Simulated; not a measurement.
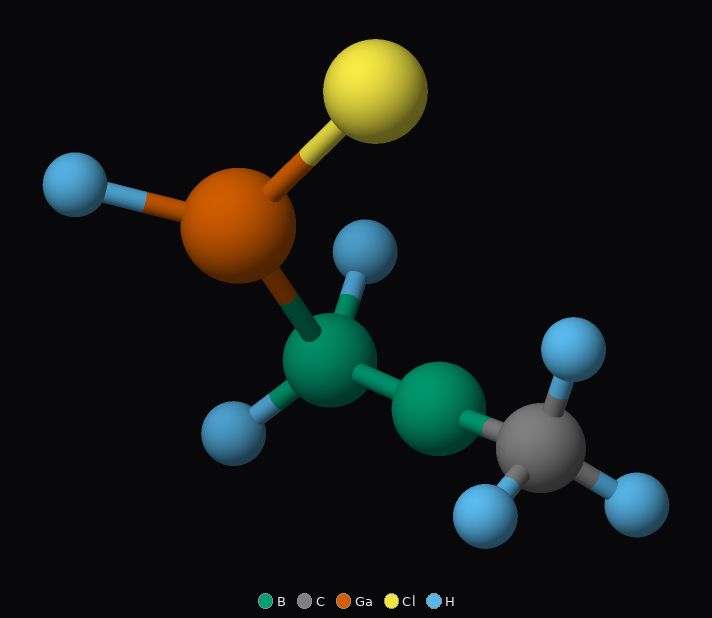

The picture shows the input geometry.

Input file:

```yaml
crystal:
  periodic: [false, false, false]
  atoms:
    - {symbol: B, position_ang: [0.488125, 1.318328, -0.632235]}
    - {symbol: B, position_ang: [0.660001, 0.236062, 0.454024]}
    - {symbol: C, position_ang: [0.736186, -0.882069, 1.475233]}
    - {symbol: Ga, position_ang: [-1.040661, 0.079862, -1.445164]}
    - {symbol: Cl, position_ang: [-2.570502, -0.798004, -0.154001]}
    - {symbol: H, position_ang: [-0.365189, 2.150063, -0.381726]}
    - {symbol: H, position_ang: [1.267564, 1.517852, -1.520013]}
    - {symbol: H, position_ang: [1.203016, -1.767963, 1.028928]}
    - {symbol: H, position_ang: [-0.278619, -1.171699, 1.770983]}
    - {symbol: H, position_ang: [1.305335, -0.600300, 2.364005]}
    - {symbol: H, position_ang: [-1.405256, -0.082132, -2.960044]}
basis:
  gaussian: {orbitals: def2-SVP}
hamiltonian: {xc: {name: revPBE}, dispersion: d3bjatm}
md: {timestep: 0.5 fs, n_steps: 30, ensemble: nvt_langevin, temperature: 700, initial_velocities: maxwell_boltzmann, friction: 0.01, seed: 337}
```

Command:

```sh
dft run in.yaml --threads 4 --pin off --events-out ev --progress --plain --max-ram 10444MiB
```

Output (its end):

```
mean field -67368.95388767 eV, -2475.7633910548 hartree, gradient 1.4e-5 eV, S^2 0.000000; 1 other end points of the search recorded, 0 dependent functions left out
the calculation of the forces begins
reference -67368.95394122 eV, -2475.7633930229 hartree; 35, 35 occupied and 87, 87 virtual orbitals, 1364 factors
md step    30: t =    15.00 fs  T =   425.2 K  F+E_penalty+E_count = -67369.53736320 eV  E_kin = 0.604628 eV  (29 SCF iters, 3 dispersion substeps)
Total energy: -67369.53741676 eV, -2475.7848353532 hartree
Atom 0 at     0.539087     1.442163    -0.646432 Å, force    -0.898342    -0.388159     1.026681 eV/Å
Atom 1 at     0.637837     0.357280     0.493367 Å, force     0.075417    -0.420719     0.282851 eV/Å
Atom 2 at     0.760169    -0.802763     1.533337 Å, force    -0.540295    -0.235835    -0.009994 eV/Å
Atom 3 at    -1.052985     0.050472    -1.496821 Å, force     0.639494     0.659722     1.179318 eV/Å
Atom 4 at    -2.582108    -0.835428    -0.112090 Å, force     0.271891     0.106349    -0.476433 eV/Å
Atom 5 at    -0.390344     2.224610    -0.316831 Å, force     0.219747    -0.139346    -0.253045 eV/Å
Atom 6 at     1.431469     1.758554    -1.374954 Å, force     0.166722     0.067043    -0.587910 eV/Å
Atom 7 at     1.121299    -1.677809     0.906280 Å, force    -0.046878     0.349651     0.538863 eV/Å
Atom 8 at    -0.253509    -1.141619     1.972957 Å, force     1.109186     0.513266    -0.493571 eV/Å
Atom 9 at     1.504580    -0.573134     2.358954 Å, force    -0.562359    -0.227520    -0.562703 eV/Å
Atom 10 at    -1.211184     0.226953    -3.019982 Å, force    -0.434583    -0.284453    -0.644056 eV/Å
Dipole moment:     0.304690    -0.326421     0.152337 e Å
```

The calculation finished and met its thresholds.

Timing: the calculation behind this (11 atoms in its input) took 79 s on 4 threads of Intel Xeon at 2.5 GHz. The host was shared with other jobs. The program was a development build.
